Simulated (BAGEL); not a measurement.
# HF/6-31G(d) (density fitting with qzvpp-jkfit, spherical functions) run of C2HF3O (SMILES FC1OC1(F)F)

Aim: the energy change on altering one bond length of C2HF3O at HF/6-31G* (density fitting with qzvpp-jkfit, spherical functions), from 2 runs. 

The calculation is run with BAGEL 1.2.2.

1 further run of the same task is left out (set aside as unsound or not needed).

## Step 1: Starting point

The species is C2HF3O (7 atoms), meant as a singlet with charge 0. As SMILES, `FC1OC1(F)F`. The coordinates come from a PBE0-D4/def2-TZVP relaxation.

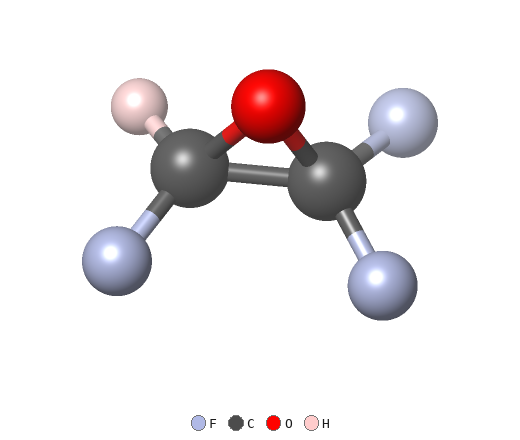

The structure, seen from a chosen angle (fluorine light blue, carbon dark grey, oxygen red, hydrogen pink).

## Step 2: The energy at HF/6-31G(d) (density fitting with qzvpp-jkfit, spherical functions)

File hf.json:

```json
{ "bagel" : [

{
  "title" : "molecule",
  "basis" : "6-31gs.json",
  "df_basis" : "qzvpp-jkfit",
  "angstrom" : true,
  "geometry" : [
    { "atom" : "F", "xyz" : [      -0.633400,      -1.685800,       0.231100 ] },
    { "atom" : "C", "xyz" : [      -0.181400,      -0.473900,       0.556500 ] },
    { "atom" : "O", "xyz" : [       1.148600,      -0.190200,       0.135600 ] },
    { "atom" : "C", "xyz" : [       0.132100,       0.478800,      -0.484100 ] },
    { "atom" : "F", "xyz" : [      -0.069200,       0.209600,      -1.763100 ] },
    { "atom" : "F", "xyz" : [       0.091600,       1.791700,      -0.299600 ] },
    { "atom" : "H", "xyz" : [      -0.427000,      -0.198200,       1.577800 ] }
  ]
},

{
  "title" : "hf"
},

{
  "title" : "print",
  "file" : "orbitals.molden",
  "orbitals" : true
}

]}
```

The basis set 6-31G* is read from a file made from the Basis Set Exchange's data (not shown).

On the command line:

```console
$ BAGEL_NUM_THREADS=1 BAGEL hf.json > hf.out
```

Output:

```text
* using 1 threads per process

  ===============================================================
  ===============================================================

  *** Geometry ***

  { "atom" : "F", "xyz" : [     -1.196953,     -3.185700,      0.436716 ] },
  { "atom" : "C", "xyz" : [     -0.342796,     -0.895541,      1.051633 ] },
  { "atom" : "O", "xyz" : [      2.170539,     -0.359426,      0.256247 ] },
  { "atom" : "C", "xyz" : [      0.249633,      0.904801,     -0.914816 ] },
  { "atom" : "F", "xyz" : [     -0.130769,      0.396087,     -3.331776 ] },
  { "atom" : "F", "xyz" : [      0.173099,      3.385822,     -0.566162 ] },
  { "atom" : "H", "xyz" : [     -0.806913,     -0.374544,      2.981610 ] },

  Number of auxiliary basis functions:      476

  Since a DF basis is specified, we compute 2- and 3-index integrals:
    o Being stored without compression. Storage requirement is 0.028 GB

  Number of basis functions:       86
  Number of electrons      :       48

    * METHOD: MOLECULE                             0.24

  *** RHF ***

  === Nuclear Repulsion ===
   258.0907680570

      * DIIS with orbital gradients will be used.

  === RHF iteration (6-31gs.json) ===
      0       -449.13005828          0.02517011           0.07
      1       -449.31546061          0.01749970           0.06
      2       -449.43524442          0.00151097           0.06
      3       -449.43724464          0.00047175           0.06
      4       -449.43740059          0.00017220           0.06
      5       -449.43743063          0.00005859           0.07
      6       -449.43743427          0.00001932           0.07
      7       -449.43743465          0.00000422           0.07
      8       -449.43743466          0.00000184           0.07
      9       -449.43743467          0.00000064           0.07
     10       -449.43743467          0.00000022           0.06
     11       -449.43743467          0.00000010           0.06
     12       -449.43743467          0.00000003           0.06
     13       -449.43743467          0.00000001           0.06
     14       -449.43743467          0.00000000           0.06
    * SCF iteration converged.

    * Permanent dipole moment:
           (    0.498902,    -0.158262,    -0.660830) a.u.

    * METHOD: HF                                   1.13

    * METHOD: PRINT                                0.03

  ===============================================================
```

Run time: 1.6 s. Hardware: 1 thread of AMD EPYC 7B13 (Zen 3), shared host; peak memory 0.12 GiB.

## Step 3: The distorted shape

File input.json:

```json
{ "bagel": [

{
  "title": "molecule",
  "basis": "6-31gs.json",
  "df_basis": "qzvpp-jkfit",
  "angstrom": true,
  "geometry": [
    { "atom": "F", "xyz": [      -0.627324,      -1.882753,       0.203422 ] },
    { "atom": "C", "xyz": [      -0.175324,      -0.670853,       0.528822 ] },
    { "atom": "O", "xyz": [       1.154676,      -0.387153,       0.107922 ] },
    { "atom": "C", "xyz": [       0.138176,       0.281847,      -0.511778 ] },
    { "atom": "F", "xyz": [      -0.063124,       0.012647,      -1.790778 ] },
    { "atom": "F", "xyz": [       0.091600,       1.791700,      -0.299600 ] },
    { "atom": "H", "xyz": [      -0.420924,      -0.395153,       1.550122 ] }
  ]
},

{
  "title": "hf"
},

{
  "title": "print",
  "file": "orbitals.molden",
  "orbitals": true
}

]}
```

The basis set 6-31G* is read from a file made from the Basis Set Exchange's data (not shown).

On the command line:

```console
$ BAGEL_NUM_THREADS=1 BAGEL input.json > input.out
```

Output:

```text
* using 1 threads per process

  ===============================================================
  ===============================================================

  *** Geometry ***

  { "atom" : "F", "xyz" : [     -1.185471,     -3.557888,      0.384412 ] },
  { "atom" : "C", "xyz" : [     -0.331314,     -1.267728,      0.999329 ] },
  { "atom" : "O", "xyz" : [      2.182021,     -0.731613,      0.203943 ] },
  { "atom" : "C", "xyz" : [      0.261115,      0.532614,     -0.967120 ] },
  { "atom" : "F", "xyz" : [     -0.119287,      0.023899,     -3.384080 ] },
  { "atom" : "F", "xyz" : [      0.173099,      3.385822,     -0.566162 ] },
  { "atom" : "H", "xyz" : [     -0.795431,     -0.746731,      2.929306 ] },

  Number of auxiliary basis functions:      476

  Since a DF basis is specified, we compute 2- and 3-index integrals:
    o Being stored without compression. Storage requirement is 0.028 GB

  Number of basis functions:       86
  Number of electrons      :       48

    * METHOD: MOLECULE                             0.24

  *** RHF ***

  === Nuclear Repulsion ===
   251.2716789912

      * DIIS with orbital gradients will be used.

  === RHF iteration (6-31gs.json) ===
      0       -449.06499592          0.02641006           0.07
      1       -449.25214455          0.01945043           0.06
      2       -449.40494567          0.00164989           0.06
      3       -449.40761692          0.00050470           0.06
      4       -449.40782925          0.00019332           0.06
      5       -449.40787599          0.00006690           0.06
      6       -449.40788118          0.00002472           0.06
      7       -449.40788181          0.00000604           0.07
      8       -449.40788184          0.00000262           0.06
      9       -449.40788185          0.00000113           0.09
     10       -449.40788185          0.00000041           0.07
     11       -449.40788185          0.00000016           0.07
     12       -449.40788185          0.00000007           0.06
     13       -449.40788185          0.00000003           0.06
     14       -449.40788185          0.00000001           0.07
     15       -449.40788185          0.00000001           0.06
    * SCF iteration converged.

    * Permanent dipole moment:
           (    0.472562,     0.223887,    -0.656604) a.u.

    * METHOD: HF                                   1.23

    * METHOD: PRINT                                0.03

  ===============================================================
```

Wall time 1.7 s (1 thread of AMD EPYC 7B13 (Zen 3), shared host); peak memory 0.12 GiB.

## Step 4: Outcome

At HF/6-31G* (density fitting with qzvpp-jkfit, spherical functions):

| quantity | value |
| --- | --- |
| first shape: total energy | -449.43743 Eh |
| first shape: dipole moment | 2.14 D |
| first shape: HOMO energy | -13.38 eV |
| first shape: LUMO energy | 6.74 eV |
| first shape: HOMO–LUMO gap | 20.13 eV |
| distorted shape: total energy | -449.40788 Eh |
| distorted shape: dipole moment | 2.13 D |
| distorted shape: HOMO energy | -13.84 eV |
| distorted shape: LUMO energy | 6.13 eV |
| distorted shape: HOMO–LUMO gap | 19.97 eV |
| energy change with the C4–F6 bond stretched from 1.326 to 1.525 Å | 0.804 eV |

In words: With the C4–F6 bond stretched from 1.326 to 1.525 Å the energy rises by 0.80 eV (18.5 kcal/mol). The first shape isn't relaxed at this level, so the change isn't measured from a minimum.
